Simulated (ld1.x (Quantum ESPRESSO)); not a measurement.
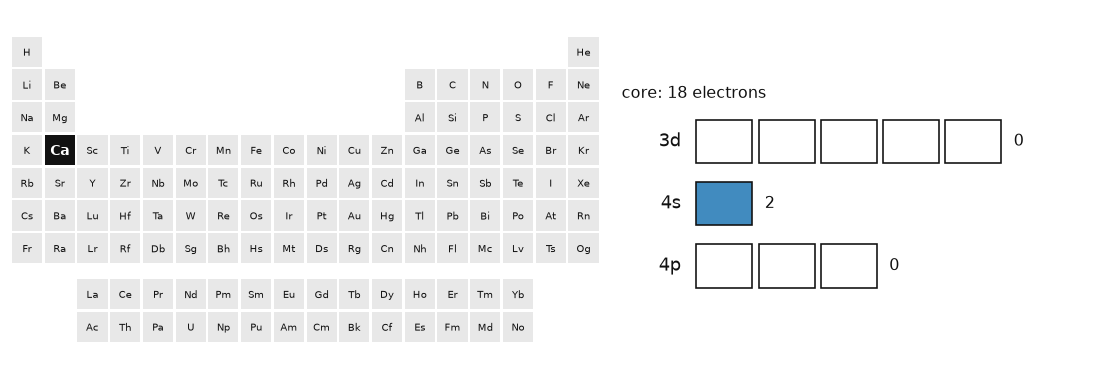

Left, the place of calcium in the periodic table; right, the valence shells of the reference configuration: a box for each of the 2l + 1 orbitals, shaded by the share of the shell that is filled, with the electron count at the right.

**Pseudopotential generation for Ca (part 1 of 2)**

Calcium (Ca, Z = 20), core [Ar], reference valence 3d0 4s2 4p0, valence charge 2. Computed at this level: TM potential, LDA (PZ), scalar-relativistic, made with ld1.x (Quantum ESPRESSO) 7.5.

## The input
```
 &input
   title='Ca', zed=20., rel=1, dft='PZ', iswitch=3,
   config='[Ar] 3d0 4s2 4p0 4f-2',
   nld=4, rlderiv=4.65, eminld=-2.0, emaxld=5.0, deld=0.02
 /
 &inputp
   pseudotype=2, tm=.true., lloc=-1, rcloc=1.75,
   nlcc=.true.,
   file_pseudopw='Ca.UPF', file_wfcaegen='ae.wfc', file_wfcncgen='nc.wfc', file_beta='beta', file_chi='chi'
 /
4
4S  1  0   2.00   0.00  3.60  3.60  0.0
4P  2  1   0.00   0.00  4.05  4.05  0.0
3D  3  2   0.00   0.00  1.55  1.55  0.0
4F  4  3  -2.00   0.50  4.30  4.30  0.0
 &test
   configts(1)='3d0 4s2 4p0'
 /
```

## Input of the test run
```
 &input
   title='Ca', zed=20., rel=1, dft='PZ', iswitch=2,
   config='[Ar] 3d0 4s2 4p0 4f-2'
 /
 &test
   file_pseudo='Ca.UPF', nconf=10,
   configts(1)='3d0 4s2 4p0',
   configts(2)='3d0 4s1 4p0',
   configts(3)='3d0 4s1.5 4p0',
   configts(4)='3d0 4s1 4p1',
   configts(5)='3d0.5 4s1.5 4p0',
   configts(6)='3d0 4s0 4p1',
   configts(7)='3d1 4s1 4p0',
   configts(8)='3d0 4s0 4p2',
   configts(9)='3d0 4s1 4p0', lsdts(9)=1,
   configts(10)='3d0 4s1.5 4p0', lsdts(10)=1
 /
```

Hardware: 1 CPU thread, shared host.

Run as:
```bash
ld1.x < Ca.in > Ca.out
```

## Log
```
     Program LD1 v.7.5
     --------------------------- All-electron run ----------------------------

     Ca
     scalar relativistic calculation

     atomic number is 20.00
     dft =PZ   lsd =0 sic =0 latt =0  beta=0.20 tr2=1.0E-14
     Exchange-correlation= PZ
                           (   1   1   0   0   0   0   0)
     mesh =1169 r(mesh) =  99.90979 a.u. xmin = -7.00 dx = 0.01250
     1 Ry =  13.60569312 eV, c = 137.03599908

     n l     nl                  e(Ry)          e(Ha)          e(eV)
     1 0     1S 1( 2.00)      -289.4392      -144.7196     -3938.0213
     2 0     2S 1( 2.00)       -30.3638       -15.1819      -413.1205
     2 1     2P 1( 6.00)       -24.5916       -12.2958      -334.5861
     3 0     3S 1( 2.00)        -3.4414        -1.7207       -46.8227
     3 1     3P 1( 6.00)        -2.0563        -1.0281       -27.9772
     3 2     3D 1( 0.00)        -0.1567        -0.0783        -2.1319
     4 0     4S 1( 2.00)        -0.2844        -0.1422        -3.8688
     4 1     4P 1( 0.00)        -0.1059        -0.0530        -1.4413

     final scf error:  8.2E-15 reached in  23 iterations

     Etot =   -1357.377839 Ry,    -678.688920 Ha,  -18468.066335 eV

     Ekin =    1365.740427 Ry,     682.870214 Ha,   18581.845137 eV
     Encl =   -3227.098471 Ry,   -1613.549235 Ha,  -43906.911472 eV
     Eh   =     572.580625 Ry,     286.290313 Ha,    7790.356278 eV
     Exc  =     -68.600421 Ry,     -34.300211 Ha,    -933.356278 eV

     normalization and overlap integrals

     s(1S/1S) =  1.000000  <r> =   0.0770  <r2> =    0.0080  r(max) =   0.0506
     s(2S/2S) =  1.000000  <r> =   0.3655  <r2> =    0.1583  r(max) =   0.3025
     s(2P/2P) =  1.000000  <r> =   0.3284  <r2> =    0.1335  r(max) =   0.2477
     s(3S/3S) =  1.000000  <r> =   1.1584  <r2> =    1.5516  r(max) =   0.9918
     s(3P/3P) =  1.000000  <r> =   1.2740  <r2> =    1.9199  r(max) =   1.0427
     s(3D/3D) =  1.000000  <r> =   2.3275  <r2> =    7.5803  r(max) =   1.2895
     s(4S/4S) =  1.000000  <r> =   3.9719  <r2> =   18.1334  r(max) =   3.3343
     s(4P/4P) =  1.000000  <r> =   5.3404  <r2> =   33.1686  r(max) =   4.3897

     ------------------------ End of All-electron run ------------------------

     --------------------- Generating NC pseudopotential ---------------------

      Generating local potential from pseudized AE potential:
      Matching radius rcloc =   1.7500

      Local pseudo, rcloc= 1.741 Estimated cut-off energy=     8.09 Ry

      Computing core charge for nlcc:

       r > 2.35 : true rho core
       r < 2.35 : rho core = a sin(br)/r    a=   0.76  b=   1.17

      Integrated core pseudo-charge :   1.91

      Wfc   4S  rcut= 3.594  Using Troullier-Martins method

      Wfc   4P  rcut= 4.073  Using Troullier-Martins method

      Wfc   3D  rcut= 1.536  Using Troullier-Martins method

      Wfc   4F  rcut= 4.281  Using Troullier-Martins method

     ------------------- End of pseudopotential generation -------------------

     --------------------------- All-electron run ----------------------------

     Ca
     scalar relativistic calculation

     atomic number is 20.00
     dft =PZ   lsd =0 sic =0 latt =0  beta=0.20 tr2=1.0E-14
     Exchange-correlation= PZ
                           (   1   1   0   0   0   0   0)
     mesh =1169 r(mesh) =  99.90979 a.u. xmin = -7.00 dx = 0.01250
     1 Ry =  13.60569312 eV, c = 137.03599908

     n l     nl                  e(Ry)          e(Ha)          e(eV)
     1 0     1S 1( 2.00)      -289.4392      -144.7196     -3938.0213
     2 0     2S 1( 2.00)       -30.3638       -15.1819      -413.1205
     2 1     2P 1( 6.00)       -24.5916       -12.2958      -334.5861
     3 0     3S 1( 2.00)        -3.4414        -1.7207       -46.8227
     3 1     3P 1( 6.00)        -2.0563        -1.0281       -27.9772
     3 2     3D 1( 0.00)        -0.1567        -0.0783        -2.1319
     4 0     4S 1( 2.00)        -0.2844        -0.1422        -3.8688
     4 1     4P 1( 0.00)        -0.1059        -0.0530        -1.4413

     final scf error:  8.2E-15 reached in  23 iterations

     Etot =   -1357.377839 Ry,    -678.688920 Ha,  -18468.066335 eV

     Ekin =    1365.740427 Ry,     682.870214 Ha,   18581.845137 eV
     Encl =   -3227.098471 Ry,   -1613.549235 Ha,  -43906.911472 eV
     Eh   =     572.580625 Ry,     286.290313 Ha,    7790.356278 eV
     Exc  =     -68.600421 Ry,     -34.300211 Ha,    -933.356278 eV

     normalization and overlap integrals

     s(1S/1S) =  1.000000  <r> =   0.0770  <r2> =    0.0080  r(max) =   0.0506
     s(2S/2S) =  1.000000  <r> =   0.3655  <r2> =    0.1583  r(max) =   0.3025
     s(2P/2P) =  1.000000  <r> =   0.3284  <r2> =    0.1335  r(max) =   0.2477
     s(3S/3S) =  1.000000  <r> =   1.1584  <r2> =    1.5516  r(max) =   0.9918
     s(3P/3P) =  1.000000  <r> =   1.2740  <r2> =    1.9199  r(max) =   1.0427
     s(3D/3D) =  1.000000  <r> =   2.3275  <r2> =    7.5803  r(max) =   1.2895
     s(4S/4S) =  1.000000  <r> =   3.9719  <r2> =   18.1334  r(max) =   3.3343
     s(4P/4P) =  1.000000  <r> =   5.3404  <r2> =   33.1686  r(max) =   4.3897

     ------------------------ End of All-electron run ------------------------

     Computing logarithmic derivative in   4.64382
     Computing logarithmic derivative in   4.64382
     Computing the partial wave expansion
     R is outside the sphere for l=    0 j= 0.00
     R is outside the sphere for l=    1 j= 0.00
     R is outside the sphere for l=    2 j= 0.00
     R is outside the sphere for l=    3 j= 0.00

     ---------------------- Testing the pseudopotential ----------------------

     Ca
     scalar relativistic calculation

     atomic number is 20.00   valence charge is  2.00
     dft =PZ   lsd =0 sic =0 latt =0  beta=0.20 tr2=1.0E-14
     mesh =1169 r(mesh) =  99.90979 xmin = -7.00 dx = 0.01250

     n l     nl             e AE (Ry)        e PS (Ry)    De AE-PS (Ry)
     3 2     3D   1( 0.00)       -0.15669       -0.15669       -0.00001
     1 0     4S   1( 2.00)       -0.28435       -0.28435        0.00000
     2 1     4P   1( 0.00)       -0.10593       -0.10593        0.00000

     eps = 3.5E-15  iter =  3

     Etot =   -1357.377839 Ry,    -678.688920 Ha,  -18468.066335 eV
     Etotps =    -2.379017 Ry,      -1.189508 Ha,     -32.368173 eV

     Ekin =       0.315129 Ry,       0.157565 Ha,       4.287549 eV
     Encl =      -2.430329 Ry,      -1.215164 Ha,     -33.066310 eV
     Ehrt =       0.906994 Ry,       0.453497 Ha,      12.340278 eV
     Ecxc =      -1.663565 Ry,      -0.831783 Ha,     -22.633957 eV
     (Ecc =      -1.021123 Ry,      -0.510561 Ha,     -13.893084 eV)
     Epseu=       0.492755 Ry,       0.246377 Ha,       6.704268 eV

     ---------------------- End of pseudopotential test ----------------------
```

## Output of the test run (extracts)
```
     ---------------------- Testing the pseudopotential ----------------------

     Ca
     scalar relativistic calculation

     atomic number is 20.00   valence charge is  2.00
     dft =PZ   lsd =0 sic =0 latt =0  beta=0.20 tr2=1.0E-14
     mesh =1169 r(mesh) =  99.90979 xmin = -7.00 dx = 0.01250

     n l     nl             e AE (Ry)        e PS (Ry)    De AE-PS (Ry)
     3 2     3D   1( 0.00)       -0.15669       -0.15669       -0.00001
     1 0     4S   1( 2.00)       -0.28435       -0.28435        0.00000
     2 1     4P   1( 0.00)       -0.10593       -0.10593       -0.00000

     eps = 3.1E-16  iter =  3

     Etot =   -1357.377839 Ry,    -678.688920 Ha,  -18468.066335 eV
     Etotps =    -2.379017 Ry,      -1.189508 Ha,     -32.368170 eV

     Ekin =       0.315129 Ry,       0.157565 Ha,       4.287550 eV
     Encl =      -2.430329 Ry,      -1.215164 Ha,     -33.066310 eV
     Ehrt =       0.906994 Ry,       0.453497 Ha,      12.340277 eV
     Ecxc =      -1.663565 Ry,      -0.831783 Ha,     -22.633957 eV
     (Ecc =      -1.021123 Ry,      -0.510561 Ha,     -13.893084 eV)
     Epseu=       0.492755 Ry,       0.246377 Ha,       6.704268 eV

     ---------------------- End of pseudopotential test ----------------------

     ---------------------- Testing the pseudopotential ----------------------

     Ca
     scalar relativistic calculation

     atomic number is 20.00   valence charge is  2.00
     dft =PZ   lsd =0 sic =0 latt =0  beta=0.20 tr2=1.0E-14
     mesh =1169 r(mesh) =  99.90979 xmin = -7.00 dx = 0.01250

     n l     nl             e AE (Ry)        e PS (Ry)    De AE-PS (Ry)
     3 2     3D   1( 0.00)       -0.63113       -0.63351        0.00238
     1 0     4S   1( 1.00)       -0.67432       -0.67532        0.00100
     2 1     4P   1( 0.00)       -0.44581       -0.44880        0.00298

     eps = 9.8E-15  iter =  5

     Etot =   -1356.902836 Ry,    -678.451418 Ha,  -18461.603590 eV
     Etotps =    -1.903688 Ry,      -0.951844 Ha,     -25.900992 eV
     dEtot_ae =       0.475003 Ry
     dEtot_ps =       0.475329 Ry,   Delta E=      -0.000326 Ry

     Ekin =       0.204135 Ry,       0.102068 Ha,       2.777401 eV
     Encl =      -1.345442 Ry,      -0.672721 Ha,     -18.305674 eV
     Ehrt =       0.252440 Ry,       0.126220 Ha,       3.434618 eV
     Ecxc =      -1.348166 Ry,      -0.674083 Ha,     -18.342729 eV
     (Ecc =      -1.021123 Ry,      -0.510561 Ha,     -13.893084 eV)
     Epseu=       0.333345 Ry,       0.166673 Ha,       4.535393 eV

     ---------------------- End of pseudopotential test ----------------------

     ---------------------- Testing the pseudopotential ----------------------

     Ca
     scalar relativistic calculation

     atomic number is 20.00   valence charge is  2.00
     dft =PZ   lsd =0 sic =0 latt =0  beta=0.20 tr2=1.0E-14
     mesh =1169 r(mesh) =  99.90979 xmin = -7.00 dx = 0.01250

     n l     nl             e AE (Ry)        e PS (Ry)    De AE-PS (Ry)
     3 2     3D   1( 0.00)       -0.38154       -0.38228        0.00074
     1 0     4S   1( 1.50)       -0.47286       -0.47307        0.00021
     2 1     4P   1( 0.00)       -0.26858       -0.26881        0.00023

     eps = 8.8E-15  iter =  6

     Etot =   -1357.189200 Ry,    -678.594600 Ha,  -18465.499769 eV
     Etotps =    -2.190330 Ry,      -1.095165 Ha,     -29.800955 eV
     dEtot_ae =       0.188639 Ry
     dEtot_ps =       0.188687 Ry,   Delta E=      -0.000048 Ry

     Ekin =       0.270991 Ry,       0.135495 Ha,       3.687020 eV
     Encl =      -1.921579 Ry,      -0.960789 Ha,     -26.144409 eV
     Ehrt =       0.540022 Ry,       0.270011 Ha,       7.347369 eV
     Ecxc =      -1.510846 Ry,      -0.755423 Ha,     -20.556111 eV
     (Ecc =      -1.021123 Ry,      -0.510561 Ha,     -13.893084 eV)
     Epseu=       0.431082 Ry,       0.215541 Ha,       5.865176 eV

     ---------------------- End of pseudopotential test ----------------------

     ---------------------- Testing the pseudopotential ----------------------

     Ca
     scalar relativistic calculation

     atomic number is 20.00   valence charge is  2.00
     dft =PZ   lsd =0 sic =0 latt =0  beta=0.20 tr2=1.0E-14
     mesh =1169 r(mesh) =  99.90979 xmin = -7.00 dx = 0.01250

     n l     nl             e AE (Ry)        e PS (Ry)    De AE-PS (Ry)
     3 2     3D   1( 0.00)       -0.23766       -0.23976        0.00211
     1 0     4S   1( 1.00)       -0.33429       -0.33419       -0.00010
     2 1     4P   1( 1.00)       -0.14617       -0.14568       -0.00049

     eps = 2.2E-16  iter =  7

     Etot =   -1357.194756 Ry,    -678.597378 Ha,  -18465.575351 eV
     Etotps =    -2.195663 Ry,      -1.097831 Ha,     -29.873511 eV
     dEtot_ae =       0.183084 Ry
     dEtot_ps =       0.183354 Ry,   Delta E=      -0.000270 Ry

     Ekin =       0.384242 Ry,       0.192121 Ha,       5.227878 eV
     Encl =      -2.179411 Ry,      -1.089705 Ha,     -29.652396 eV
     Ehrt =       0.803600 Ry,       0.401800 Ha,      10.933535 eV
     Ecxc =      -1.583342 Ry,      -0.791671 Ha,     -21.542466 eV
     (Ecc =      -1.021123 Ry,      -0.510561 Ha,     -13.893084 eV)
     Epseu=       0.379249 Ry,       0.189624 Ha,       5.159939 eV

     ---------------------- End of pseudopotential test ----------------------

     ---------------------- Testing the pseudopotential ----------------------

     Ca
     scalar relativistic calculation

     atomic number is 20.00   valence charge is  2.00
     dft =PZ   lsd =0 sic =0 latt =0  beta=0.20 tr2=1.0E-14
     mesh =1169 r(mesh) =  99.90979 xmin = -7.00 dx = 0.01250

     n l     nl             e AE (Ry)        e PS (Ry)    De AE-PS (Ry)
     3 2     3D   1( 0.50)       -0.09157       -0.08757       -0.00400
     1 0     4S   1( 1.50)       -0.26012       -0.26068        0.00056
     2 1     4P   1( 0.00)       -0.09447       -0.09606        0.00159

     eps = 9.7E-15  iter =  8

     Etot =   -1357.302703 Ry,    -678.651352 Ha,  -18467.044056 eV
     Etotps =    -2.302505 Ry,      -1.151253 Ha,     -31.327178 eV
     dEtot_ae =       0.075136 Ry
     dEtot_ps =       0.076512 Ry,   Delta E=      -0.001375 Ry

     Ekin =       1.742753 Ry,       0.871376 Ha,      23.711359 eV
     Encl =      -3.176370 Ry,      -1.588185 Ha,     -43.216711 eV
     Ehrt =       0.951430 Ry,       0.475715 Ha,      12.944861 eV
     Ecxc =      -1.745955 Ry,      -0.872977 Ha,     -23.754927 eV
     (Ecc =      -1.021123 Ry,      -0.510561 Ha,     -13.893084 eV)
     Epseu=      -0.074363 Ry,      -0.037181 Ha,      -1.011759 eV

     ---------------------- End of pseudopotential test ----------------------

     ---------------------- Testing the pseudopotential ----------------------

     Ca
     scalar relativistic calculation

     atomic number is 20.00   valence charge is  2.00
     dft =PZ   lsd =0 sic =0 latt =0  beta=0.20 tr2=1.0E-14
     mesh =1169 r(mesh) =  99.90979 xmin = -7.00 dx = 0.01250

     n l     nl             e AE (Ry)        e PS (Ry)    De AE-PS (Ry)
     3 2     3D   1( 0.00)       -0.70554       -0.68322       -0.02231  !
     1 0     4S   1( 0.00)       -0.71814       -0.70689       -0.01125  !
     2 1     4P   1( 1.00)       -0.48713       -0.48165       -0.00548  !

     eps = 1.2E-15  iter = 10

     Etot =   -1356.673370 Ry,    -678.336685 Ha,  -18458.481537 eV
     Etotps =    -1.677866 Ry,      -0.838933 Ha,     -22.828529 eV
     dEtot_ae =       0.704470 Ry
     dEtot_ps =       0.701151 Ry,   Delta E=       0.003319 Ry

     Ekin =       0.381055 Ry,       0.190528 Ha,       5.184521 eV
     Encl =      -1.300916 Ry,      -0.650458 Ha,     -17.699866 eV
     Ehrt =       0.216365 Ry,       0.108182 Ha,       2.943792 eV
     Ecxc =      -1.303599 Ry,      -0.651799 Ha,     -17.736366 eV
     (Ecc =      -1.021123 Ry,      -0.510561 Ha,     -13.893084 eV)
     Epseu=       0.329229 Ry,       0.164615 Ha,       4.479391 eV

     ---------------------- End of pseudopotential test ----------------------

     ---------------------- Testing the pseudopotential ----------------------

     Ca
     scalar relativistic calculation

     atomic number is 20.00   valence charge is  2.00
     dft =PZ   lsd =0 sic =0 latt =0  beta=0.20 tr2=1.0E-14
     mesh =1169 r(mesh) =  99.90979 xmin = -7.00 dx = 0.01250

     n l     nl             e AE (Ry)        e PS (Ry)    De AE-PS (Ry)
     3 2     3D   1( 1.00)       -0.06297       -0.06060       -0.00237
     1 0     4S   1( 1.00)       -0.25042       -0.25349        0.00306
     2 1     4P   1( 0.00)       -0.09306       -0.09306        0.00000

     eps = 6.5E-15  iter = 15

     Etot =   -1357.213058 Ry,    -678.606529 Ha,  -18465.824363 eV
     Etotps =    -2.210246 Ry,      -1.105123 Ha,     -30.071922 eV
     dEtot_ae =       0.164782 Ry
     dEtot_ps =       0.168771 Ry,   Delta E=      -0.003989 Ry

     Ekin =       2.648195 Ry,       1.324098 Ha,      36.030529 eV
     Encl =      -3.599484 Ry,      -1.799742 Ha,     -48.973480 eV
     Ehrt =       0.972515 Ry,       0.486258 Ha,      13.231743 eV
     Ecxc =      -1.791306 Ry,      -0.895653 Ha,     -24.371959 eV
     (Ecc =      -1.021123 Ry,      -0.510561 Ha,     -13.893084 eV)
     Epseu=      -0.440165 Ry,      -0.220083 Ha,      -5.988755 eV

     ---------------------- End of pseudopotential test ----------------------

     ---------------------- Testing the pseudopotential ----------------------

     Ca
     scalar relativistic calculation

     atomic number is 20.00   valence charge is  2.00
     dft =PZ   lsd =0 sic =0 latt =0  beta=0.20 tr2=1.0E-14
     mesh =1169 r(mesh) =  99.90979 xmin = -7.00 dx = 0.01250

     n l     nl             e AE (Ry)        e PS (Ry)    De AE-PS (Ry)
     3 2     3D   1( 0.00)       -0.31148       -0.30916       -0.00232
     1 0     4S   1( 0.00)       -0.37607       -0.37349       -0.00258
     2 1     4P   1( 2.00)       -0.17839       -0.17638       -0.00201

     eps = 1.2E-15  iter = 10

     Etot =   -1357.001748 Ry,    -678.500874 Ha,  -18462.949349 eV
     Etotps =    -2.002592 Ry,      -1.001296 Ha,     -27.246655 eV
     dEtot_ae =       0.376092 Ry
     dEtot_ps =       0.376424 Ry,   Delta E=      -0.000333 Ry

     Ekin =       0.483690 Ry,       0.241845 Ha,       6.580933 eV
     Encl =      -1.997437 Ry,      -0.998719 Ha,     -27.176515 eV
     Ehrt =       0.734541 Ry,       0.367270 Ha,       9.993939 eV
     Ecxc =      -1.525902 Ry,      -0.762951 Ha,     -20.760948 eV
     (Ecc =      -1.021123 Ry,      -0.510561 Ha,     -13.893084 eV)
     Epseu=       0.302516 Ry,       0.151258 Ha,       4.115936 eV

     ---------------------- End of pseudopotential test ----------------------

     ---------------------- Testing the pseudopotential ----------------------

     Ca
     scalar relativistic calculation

     atomic number is 20.00   valence charge is  2.00
     dft =PZ   lsd =1 sic =0 latt =0  beta=0.20 tr2=1.0E-14
     mesh =1169 r(mesh) =  99.90979 xmin = -7.00 dx = 0.01250

     n l     nl             e AE (Ry)        e PS (Ry)    De AE-PS (Ry)
     3 2     3D   1( 0.00)       -0.64085       -0.64604        0.00520  !
     1 0     4S   1( 1.00)       -0.69764       -0.69877        0.00113
     2 1     4P   1( 0.00)       -0.46547       -0.46832        0.00284
     3 2     3D   2( 0.00)       -0.61021       -0.61092        0.00071
     1 0     4S   2( 0.00)       -0.62566       -0.62811        0.00246
     2 1     4P   2( 0.00)       -0.40033       -0.40605        0.00572  !

     eps = 3.1E-15  iter =  4

     Etot =   -1356.918114 Ry,    -678.459057 Ha,  -18461.811458 eV
     Etotps =    -1.918875 Ry,      -0.959438 Ha,     -26.107628 eV
     dEtot_ae =       0.459725 Ry
     dEtot_ps =       0.460141 Ry,   Delta E=      -0.000416 Ry

     Ekin =       0.208346 Ry,       0.104173 Ha,       2.834697 eV
     Encl =      -1.351561 Ry,      -0.675780 Ha,     -18.388918 eV
     Ehrt =       0.254006 Ry,       0.127003 Ha,       3.455924 eV
     Ecxc =      -1.365476 Ry,      -0.682738 Ha,     -18.578251 eV
     (Ecc =      -1.021123 Ry,      -0.510561 Ha,     -13.893084 eV)
     Epseu=       0.335809 Ry,       0.167905 Ha,       4.568920 eV

     ---------------------- End of pseudopotential test ----------------------

     ---------------------- Testing the pseudopotential ----------------------

     Ca
     scalar relativistic calculation

     atomic number is 20.00   valence charge is  2.00
     dft =PZ   lsd =1 sic =0 latt =0  beta=0.20 tr2=1.0E-14
     mesh =1169 r(mesh) =  99.90979 xmin = -7.00 dx = 0.01250

     n l     nl             e AE (Ry)        e PS (Ry)    De AE-PS (Ry)
     3 2     3D   1( 0.00)       -0.38666       -0.38840        0.00173
     1 0     4S   1( 1.00)       -0.48307       -0.48332        0.00026
     2 1     4P   1( 0.00)       -0.27671       -0.27702        0.00031
     3 2     3D   2( 0.00)       -0.37464       -0.37442       -0.00022
     1 0     4S   2( 0.50)       -0.46033       -0.46052        0.00019
     2 1     4P   2( 0.00)       -0.25853       -0.25869        0.00016

     eps = 7.4E-15  iter =  6

     Etot =   -1357.192021 Ry,    -678.596011 Ha,  -18465.538150 eV
     Etotps =    -2.193160 Ry,      -1.096580 Ha,     -29.839457 eV
     dEtot_ae =       0.185818 Ry
     dEtot_ps =       0.185857 Ry,   Delta E=      -0.000039 Ry

     Ekin =       0.271905 Ry,       0.135953 Ha,       3.699463 eV
     Encl =      -1.923256 Ry,      -0.961628 Ha,     -26.167235 eV
     Ehrt =       0.540601 Ry,       0.270300 Ha,       7.355251 eV
     Ecxc =      -1.514265 Ry,      -0.757133 Ha,     -20.602631 eV
     (Ecc =      -1.021123 Ry,      -0.510561 Ha,     -13.893084 eV)
     Epseu=       0.431856 Ry,       0.215928 Ha,       5.875696 eV

     ---------------------- End of pseudopotential test ----------------------
```

(Continued in part 2.) Outcome of the run: generated, with a ghost state.

The calculation behind this took 1.5 s on one thread (processor not recorded).
